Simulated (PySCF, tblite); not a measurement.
# C₄H₆F₂SeSi: geometry, infrared bands and NMR shifts

What infrared bands and NMR shifts should C₄H₆F₂SeSi (`FC1=C[Se]C[Si@H](F)C1`) show?

The runs use tblite 0.8.0 and PySCF 2.14.0, with density-fitted response routines of our own; the level of theory stands in each step. All values are computed, except where a source is named. Atoms are numbered from 0 throughout.

## (1) The starting structure

14 atoms, charge 0, multiplicity 1; geometry from: force field or distance geometry start.

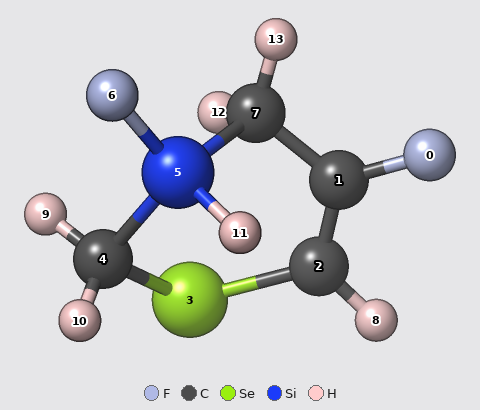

The starting geometry (fluorine light blue, carbon dark grey, selenium green, silicon blue, hydrogen pink), atoms numbered; sticks join atoms by distance.

## (2) Relaxing the molecule with GFN2-xTB

The job: settings as JSON, then the geometry in Å.

```
{"job": {"kind": "relax", "xc": "GFN2-xTB", "basis": "xTB"}, "charge": 0, "multiplicity": 1}
F     -2.813300    -0.715600     0.070200
C     -1.614500    -0.161500    -0.269200
C     -1.406700     1.151500    -0.211700
Se     0.302700     1.908400    -0.694800
C      1.702900     0.841800     0.197400
Si     0.807300    -0.743700     0.692800
F      1.834200    -2.028000     0.875800
C     -0.441600    -0.995900    -0.679100
H     -2.219300     1.839600     0.089500
H      2.437300     0.517000    -0.558800
H      2.100900     1.382900     1.046700
H      0.061200    -0.399900     1.899900
H     -0.068800    -0.541200    -1.631300
H     -0.683100    -2.056000    -0.849600
```

Started as:

```
$ OMP_NUM_THREADS=1 python probes_run.py task.json out
```

The driver reads the jobs from task.json and runs them one after another.

Output:

```text
step      E/eV     max force
  0    -707.45320    1.313
  1    -707.56026    0.630
  2    -707.62607    0.638
  3    -707.67876    0.715
  4    -707.73017    0.618
  5    -707.76082    0.512
  6    -707.78908    0.413
  7    -707.81637    0.460
  8    -707.83679    0.412
  9    -707.85437    0.385
 10    -707.87037    0.316
 11    -707.88253    0.292
 12    -707.89230    0.222
 13    -707.89961    0.237
 14    -707.90650    0.239
 15    -707.91448    0.298
 16    -707.92137    0.221
 17    -707.92668    0.228
 18    -707.93150    0.174
 19    -707.93659    0.215
 20    -707.94303    0.290
 21    -707.95106    0.355
 22    -707.95999    0.348
 23    -707.96949    0.274
 24    -707.97891    0.260
 25    -707.98642    0.225
 26    -707.99213    0.195
 27    -707.99672    0.189
 28    -708.00020    0.217
 29    -708.00311    0.141
 30    -708.00536    0.129
 31    -708.00706    0.127
 32    -708.00864    0.171
 33    -708.01050    0.186
 34    -708.01305    0.136
 35    -708.01711    0.138
 36    -708.02020    0.218
 37    -708.02337    0.226
 38    -708.02598    0.147
 39    -708.02794    0.109
 40    -708.02933    0.095
 41    -708.03040    0.107
 42    -708.03127    0.091
 43    -708.03201    0.091
 44    -708.03267    0.053
 45    -708.03314    0.059
 46    -708.03354    0.047
 47    -708.03393    0.060
 48    -708.03437    0.050
 49    -708.03491    0.056
 50    -708.03552    0.053
 51    -708.03602    0.045
 52    -708.03638    0.069
 53    -708.03671    0.045
 54    -708.03713    0.053
 55    -708.03784    0.063
 56    -708.03828    0.058
 57    -708.03901    0.071
 58    -708.03980    0.085
 59    -708.04106    0.120
 60    -708.04252    0.141
 61    -708.04411    0.118
 62    -708.04567    0.086
 63    -708.04619    0.135
 64    -708.04806    0.111
 65    -708.04929    0.107
 66    -708.05110    0.141
 67    -708.05254    0.132
 68    -708.05456    0.108
 69    -708.05672    0.109
 70    -708.05877    0.113
 71    -708.06011    0.134
 72    -708.06230    0.117
 73    -708.06484    0.112
 74    -708.06758    0.122
 75    -708.07043    0.125
 76    -708.07252    0.123
 77    -708.07466    0.142
 78    -708.07676    0.141
 79    -708.07847    0.118
 80    -708.07941    0.155
 81    -708.08033    0.058
 82    -708.08056    0.039
 83    -708.08080    0.034
 84    -708.08097    0.037
 85    -708.08112    0.028
 86    -708.08119    0.014
 87    -708.08122    0.012
 88    -708.08124    0.013
 89    -708.08127    0.014
 90    -708.08130    0.015
 91    -708.08133    0.017
 92    -708.08134    0.013
 93    -708.08135    0.009
```

Step by step: (not every step is listed)

```csv
step,energy from step 0 (eV),largest force (eV/Å)
0,0.0000,1.3130
1,-0.1071,0.6304
2,-0.1729,0.6385
3,-0.2256,0.7150
4,-0.2770,0.6182
5,-0.3076,0.5116
6,-0.3359,0.4126
7,-0.3632,0.4601
8,-0.3836,0.4120
16,-0.4682,0.2209
24,-0.5257,0.2601
32,-0.5554,0.1713
40,-0.5761,0.0950
48,-0.5812,0.0500
56,-0.5851,0.0582
64,-0.5949,0.1113
72,-0.6091,0.1166
80,-0.6262,0.1546
88,-0.6280,0.0132
89,-0.6281,0.0139
90,-0.6281,0.0154
91,-0.6281,0.0168
92,-0.6281,0.0130
93,-0.6282,0.0090
```

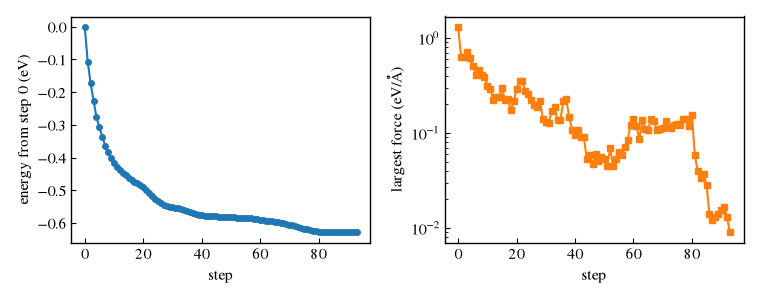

Energy and largest force along the relaxation.

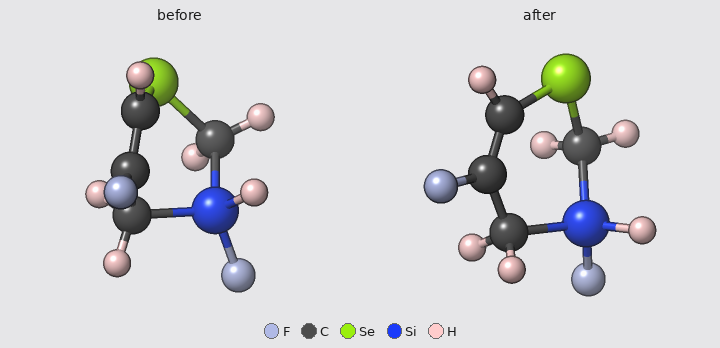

The geometry before (left) and after (right).

Close pairs (by a distance rule), those that changed most:

```
  bond  before (Å)  after (Å)  change (Å)
C2–Se3       1.931      1.884      -0.047
Si5–F6       1.655      1.618      -0.037
 C2–H8       1.107      1.082      -0.025
C7–H12       1.119      1.096      -0.023
Si5–C7       1.872      1.894      +0.022
 C4–H9       1.103      1.090      -0.013
 C1–C7       1.497      1.487      -0.010
Se3–C4       1.973      1.966      -0.008
```

The final coordinates are the input of the step that follows.

## (3) Vibrational analysis with GFN2-xTB

The job: settings as JSON, then the geometry in Å.

```
{"job": {"kind": "ir", "xc": "GFN2-xTB", "basis": "xTB"}, "charge": 0, "multiplicity": 1}
F     -2.686646    -0.388288    -1.082625
C     -1.488378    -0.003980    -0.548985
C     -1.348321     1.291071    -0.293308
Se     0.118937     2.226119     0.429097
C      1.570867     0.912696     0.255240
Si     0.916213    -0.791734     0.753590
F      2.054978    -1.881618     0.390384
C     -0.562786    -1.154323    -0.372600
H     -2.176985     1.954266    -0.503267
H      1.924716     0.944765    -0.775637
H      2.369115     1.272405     0.901715
H      0.663022    -0.920989     2.179013
H     -0.204060    -1.466908    -1.360289
H     -1.151350    -1.993954     0.005504
```

Output:

```text
mode    cm-1     km/mol
  1      55.2      0.65
  2      84.8      6.53
  3     156.1     13.02
  4     193.7      0.91
  5     208.7     13.39
  6     225.0      3.64
  7     248.4      2.18
  8     327.6      3.25
  9     399.3      8.13
 10     418.0     10.96
 11     564.1     16.30
 12     595.1     57.82
 13     638.2     97.58
 14     689.5      6.35
 15     715.8     34.85
 16     724.1      6.93
 17     745.1    127.95
 18     802.9      2.41
 19     813.1    272.57
 20     816.2    129.70
 21     925.4     70.63
 22     999.8     12.47
 23    1058.1    117.91
 24    1107.4      4.86
 25    1111.4     16.93
 26    1205.3      9.67
 27    1275.1     87.57
 28    1409.6     10.49
 29    1431.8     14.37
 30    1678.2     36.25
 31    2347.4    216.43
 32    2917.8      7.88
 33    2963.5      8.91
 34    2971.9     11.67
 35    2997.2      9.65
 36    3056.8      4.67
```

The strongest bands and the atoms that carry them (share of the mass-weighted mode):

```
cm⁻¹  km/mol                                 atoms
 638    97.6                              H11 85 %
 745   128.0            H12 18 %, H8 16 %, C7 15 %
 813   272.6                     F6 45 %, Si5 43 %
 816   129.7  Si5 32 %, C7 25 %, C4 12 %, H13 11 %
 925    70.6             C7 31 %, C2 23 %, F0 19 %
1058   117.9   C1 40 %, H8 20 %, H13 18 %, F0 15 %
1275    87.6   C7 30 %, C1 23 %, H13 19 %, H8 16 %
2347   216.4                              H11 97 %
```

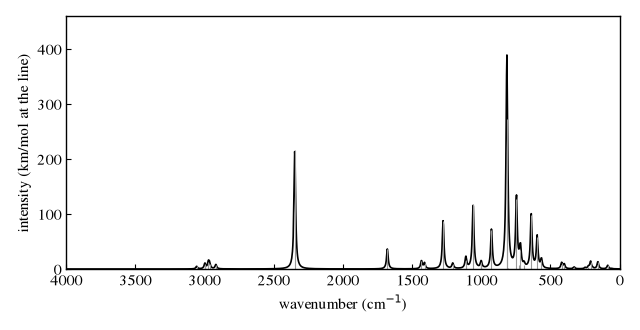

The infrared spectrum from these modes, unscaled. Lines are broadened to a width of 14 cm⁻¹ (Lorentzian).

## (4) Nuclear shieldings: PBE0/pcSseg-1

Settings changed since step 3:

```diff
@@ -1,2 +1,2 @@
-{"job": {"kind": "ir", "xc": "GFN2-xTB", "basis": "xTB"}, "charge": 0, "multiplicity": 1}
+{"job": {"kind": "nmr", "xc": "PBE0", "basis": "pcSseg-1"}, "charge": 0, "multiplicity": 1}
 F     -2.686646    -0.388288    -1.082625
```

Method: GIAO PBE0/pcSseg-1 NMR shielding, non-relativistic, gas phase.

Output:

```text
coarse grid: 59896 points
cycle   1  E = -3045.6398358592  dE = -3.833e-03  |g| = 9.700e-01  |ddm| = 3.772e+00
cycle   2  E = -3045.5619883477  dE =  7.785e-02  |g| = 1.115e+00  |ddm| = 1.354e+00
cycle   3  E = -3045.7311677443  dE = -1.692e-01  |g| = 2.077e-01  |ddm| = 9.617e-01
cycle   4  E = -3045.7372394899  dE = -6.072e-03  |g| = 5.569e-02  |ddm| = 1.709e-01
cycle   5  E = -3045.7377409446  dE = -5.015e-04  |g| = 1.348e-02  |ddm| = 5.506e-02
cycle   6  E = -3045.7377892760  dE = -4.833e-05  |g| = 4.762e-03  |ddm| = 1.987e-02
cycle   7  E = -3045.7377946683  dE = -5.392e-06  |g| = 1.408e-03  |ddm| = 4.869e-03
final grid: 125272 points
cycle   8  E = -3045.7377468190  dE =  6.375e-07  |g| = 2.263e-03  |ddm| = 3.562e-03
cycle   9  E = -3045.7377444737  dE =  2.345e-06  |g| = 3.853e-03  |ddm| = 4.839e-03
cycle  10  E = -3045.7377480333  dE = -3.560e-06  |g| = 2.933e-04  |ddm| = 3.154e-03
cycle  11  E = -3045.7377480567  dE = -2.346e-08  |g| = 4.955e-05  |ddm| = 3.401e-04
cycle  12  E = -3045.7377480570  dE = -3.038e-10  |g| = 9.680e-06  |ddm| = 4.094e-05
converged SCF energy = -3045.7377480570

GIAO shielding tensors (ppm)
atom      isotropic    diamagn.    paramagn.     s11        s22        s33       span
  0 F      227.407     475.671    -248.264    145.025    246.650    290.548    145.523
  1 C       24.539     249.897    -225.358    -72.982     65.363     81.236    154.218
  2 C       79.828     256.985    -177.157     -5.529     94.263    150.748    156.278
  3 Se    1737.493    2997.297   -1259.804   1393.622   1599.897   2218.959    825.337
  4 C      176.457     254.287     -77.830    164.116    173.832    191.423     27.307
  5 Si     344.950     876.709    -531.759    317.919    337.468    379.461     61.542
  6 F      361.019     466.472    -105.453    347.846    358.144    377.068     29.221
  7 C      168.473     256.657     -88.184    154.230    163.966    187.223     32.993
  8 H       26.122      29.394      -3.272     21.532     26.560     30.273      8.741
  9 H       29.231      30.663      -1.432     22.801     27.131     37.761     14.960
 10 H       30.092      29.262       0.830     23.997     27.531     38.749     14.752
 11 H       26.394      28.188      -1.794     22.927     24.779     31.476      8.549
 12 H       29.489      30.093      -0.604     25.744     27.091     35.633      9.889
 13 H       29.648      29.090       0.558     25.221     28.010     35.712     10.491
```

Run time: 54 s. Hardware: 1 thread of Arm Neoverse N1, shared host; peak memory 0.82 GiB.

The references, computed at this level on geometries of the same kind, shield at (ppm): ¹H TMS 31.72, ¹³C TMS 186.9, ²⁹Si TMS 349.2, ¹⁹F CFCl3 170.9, ⁷⁷Se Me2Se 1758. Their shielding less the atom's gives the shift. The references are single molecules in the gas phase, so shifts against H2O, NH3, PH3, H3PO4 or CFCl3 are not on the usual liquid scales and can be off by tens of ppm.

```csv
atoms,environment,σ (ppm),δ (ppm)
C1,fully substituted alkene carbon,24.5,162.4
C2,alkene CH,79.8,107.1
C7,allylic sp3 CH2 bonded to Si,168.5,18.5
C4,sp3 CH2 bonded to Se and Si,176.5,10.5
H8,hydrogen on an alkene CH,26.12,5.60
H11,"hydrogen on a silicon bonded to 2 C, F, in a 6-membered ring",26.39,5.32
H9,hydrogen on an sp3 CH2 bonded to Se and Si,29.23,2.49
H12,hydrogen on an allylic sp3 CH2 bonded to Si,29.49,2.23
H13,hydrogen on an allylic sp3 CH2 bonded to Si,29.65,2.07
H10,hydrogen on an sp3 CH2 bonded to Se and Si,30.09,1.62
F0,vinylic fluorine,227.4,-56.5
F6,fluorine bonded to Si,361.0,-190.1
Se3,"selenium bonded to 2 C, in a 6-membered ring",1737,21
Si5,"silicon bonded to 2 C, F, H, in a 6-membered ring",344.9,4.2
```

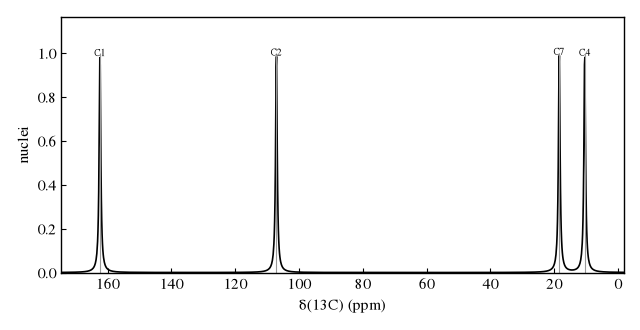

¹³C lines at the computed shifts, without couplings. Lines are broadened to a width of 0.61 ppm (Lorentzian).

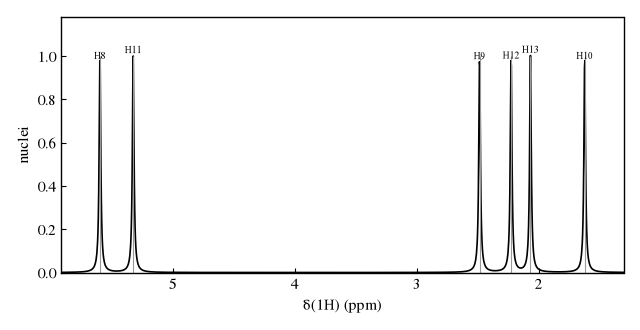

¹H lines at the computed shifts, without couplings. Lines are broadened to a width of 0.02 ppm (Lorentzian).

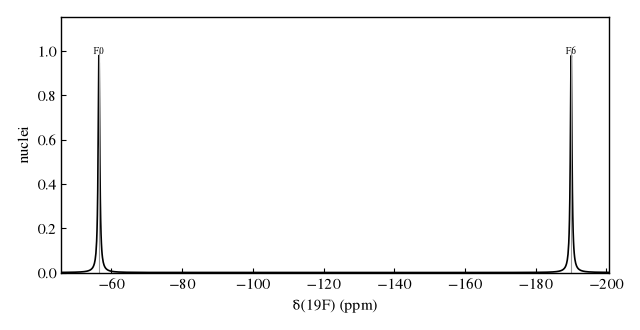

¹⁹F lines at the computed shifts, without couplings. Lines are broadened to a width of 0.53 ppm (Lorentzian).

The run also stored atomic charges by several schemes (e):

```csv
atoms,Mulliken,IAO,Hirshfeld,ESP fit
F0,-0.29,-0.29,-0.10,-0.25
C1,0.23,0.27,0.07,0.42
C2,-0.27,-0.38,-0.13,-0.58
Se3,-0.01,0.24,0.08,0.02
C4,-0.60,-0.69,-0.18,-0.67
Si5,1.11,1.23,0.44,0.71
F6,-0.42,-0.54,-0.21,-0.32
C7,-0.54,-0.60,-0.17,-0.36
```

Mulliken charges:

F0 -0.29; C1 0.23; C2 -0.27; Se3 -0.01; C4 -0.60; Si5 1.11; F6 -0.42; C7 -0.54; H8 0.15; H9 0.19; H10 0.18; H11 -0.08; H12 0.18; H13 0.17

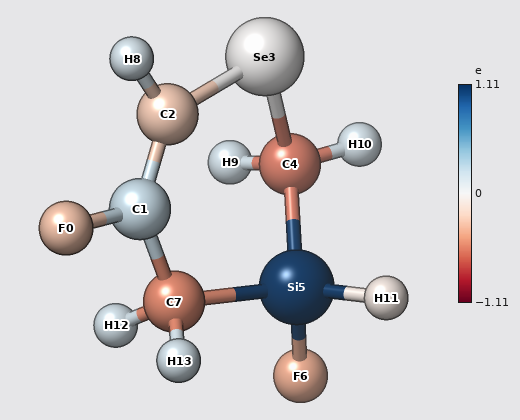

Mulliken charges, as colours on the atoms.

Mayer bond orders: F0–C1 0.89, C1–C2 1.82, C2–Se3 1.03, Se3–C4 1.00, C4–Si5 0.86, Si5–F6 0.93, Si5–C7 0.89, C7–C1 1.06.

Ring of atoms C1, C2, Se3, C4, Si5, C7: NICS(0) -4.1, NICS(1) -2.3, NICS(1)zz 3.2 ppm (means of both faces).

## (5) Summary of results

| quantity | value |
| --- | --- |
| strongest single infrared mode (GFN2-xTB) | 813 cm⁻¹, 273 km/mol |
| zero-point energy (GFN2-xTB) | 55.6 kcal/mol |
| ¹³C shifts against TMS (PBE0/pcSseg-1) | 162.4, 107.1, 18.5, 10.5 ppm |
| ¹H shifts against TMS (PBE0/pcSseg-1) | 5.60, 5.32, 2.49, 2.23, 2.07, 1.62 ppm |
| ¹⁹F shifts against CFCl3 (PBE0/pcSseg-1) | -56.5, -190.1 ppm |
| ⁷⁷Se shifts against Me2Se (PBE0/pcSseg-1) | 21 ppm |
| ²⁹Si shifts against TMS (PBE0/pcSseg-1) | 4.2 ppm |

What this shows: The optimisation took 93 steps and gained 0.628 eV; among the close pairs (by a distance rule), C2–Se3 changed most, from 1.931 to 1.884 Å. No mode is imaginary among the 36: a minimum at this level. GFN2-xTB is a fitted tight-binding method: band positions and strengths are rough. Its intensities can rank the bands wrongly. The most deshielded hydrogen is H8 (hydrogen on an alkene CH), at 5.60 ppm: attached to an sp2 carbon and in the plane of the double bond. At PBE0/pcSseg-1: Shielding is most anisotropic at Se3 (span 825 ppm, paramagnetic term -1260 ppm). Spin-orbit coupling is left out, which matters for shieldings and couplings at and beside the heavy atoms.
